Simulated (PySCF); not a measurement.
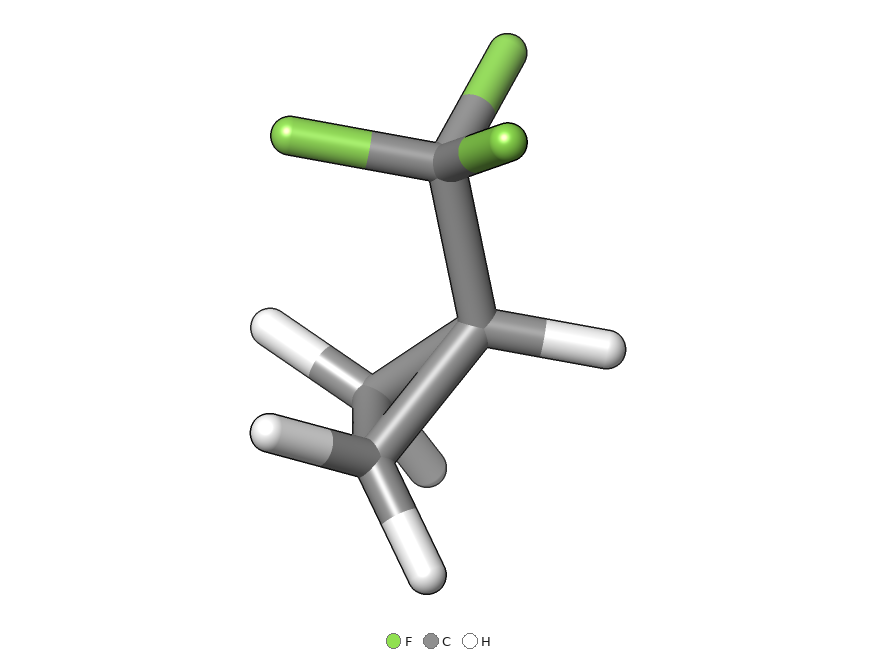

Stick drawing of a structure. Every bond is drawn as one stick, whatever its order.

Identify the structure.

Formula C4H5F3. As SMILES it reads `FC(F)(F)C1CC1`. Independent rings (smallest set): 1 of 3 members. Among its groups: C–F bond. This geometry has Cs symmetry. Coordination, clear cases only: 1 C tetrahedral.

More results for the same structure follow; atom numbers are the same in all pictures, views and colours differ. The computed structure is the end point of a PBE0-D3(BJ)/def2-SVP optimisation. No frequency run is at hand to confirm it as a minimum.

### Electronic properties

No frequency run is at hand to confirm it as a minimum. Properties computed with CAM-B3LYP/def2-SVPD in chloroform (IEF-PCM) (PySCF 2.14.0). Excitations: vertical, linear response.

**What is the dipole moment?**

3.00 D.

**Give the mean static polarisability at this level.**

57.6 bohr³.

**Give the lowest vertical singlet excitation at this level.**

8.86 eV.

**Estimate the brightest of the 6 lowest singlets.**

9.48 eV.

### NMR shielding

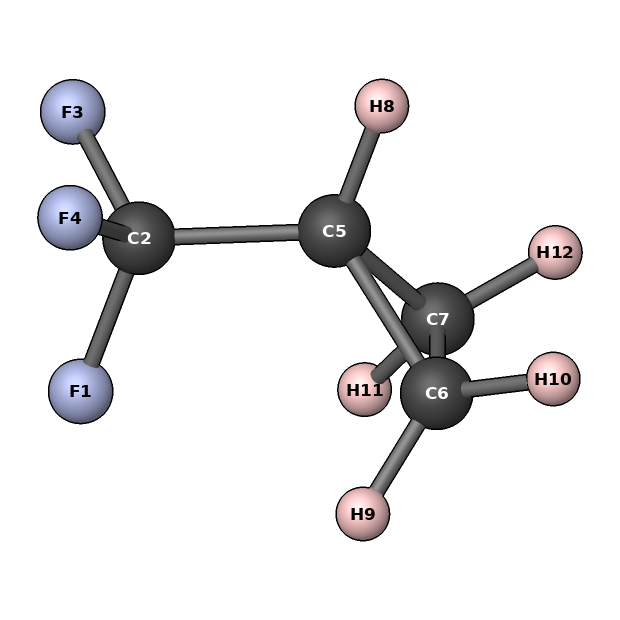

The questions are on isotropic NMR shieldings of the C atoms. No frequency run is at hand to confirm it as a minimum. Method: GIAO PBE0/pcSseg-1 NMR shielding, non-relativistic, IEF-PCM chloroform (PySCF 2.14.0).

**Which C atom is the most shielded (lowest chemical shift)?**

C6, C7 (181.4 to 181.5 ppm).

**Which C atom is the least shielded (highest chemical shift)?**

C2 (52.1 ppm).

**How wide is the range of C shifts?**

129.4 ppm.

Give the isotropic NMR shieldings of the C atoms atom by atom.

| atom | σ (ppm) |
| --- | --- |
| C2 | 52.1 |
| C5 | 169.8 |
| C6 | 181.4 |
| C7 | 181.5 |

### Ring current

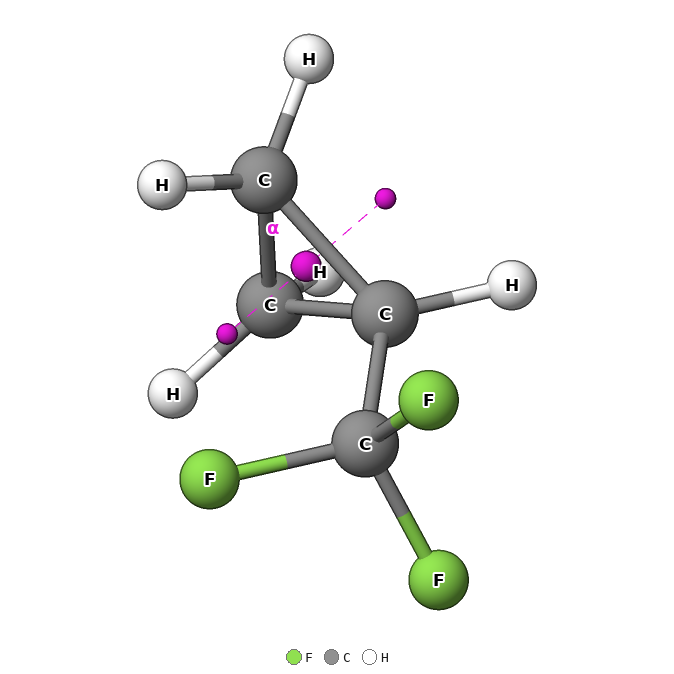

The small points mark where nucleus-independent chemical shifts (NICS) were computed: at the centre of each lettered ring and 1 Å above and below it. No frequency run is at hand to confirm it as a minimum. Method: GIAO PBE0/pcSseg-1 NMR shielding, non-relativistic, IEF-PCM chloroform (PySCF 2.14.0).

Give NICS(0), NICS(1) and the out-of-plane component NICS(1)zz for each ring (means of the two sides).

```csv
ring,members,NICS(0),NICS(1),NICS(1)zz
α,C3,−43.9,−8.9,−24.3
```

Values in ppm.

Wall times with 12 atoms in the input: PBE0/pcSseg-1 NMR shielding, 11 s; TDDFT CAM-B3LYP/def2-SVPD, 21 s; PBE0-D3(BJ)/def2-SVP geometry optimisation, 43 s. They ran on one thread of Intel Xeon Platinum 8581C. The times give a sense of scale, and aren't a controlled comparison. The hosts were shared with other jobs, which can slow a run.
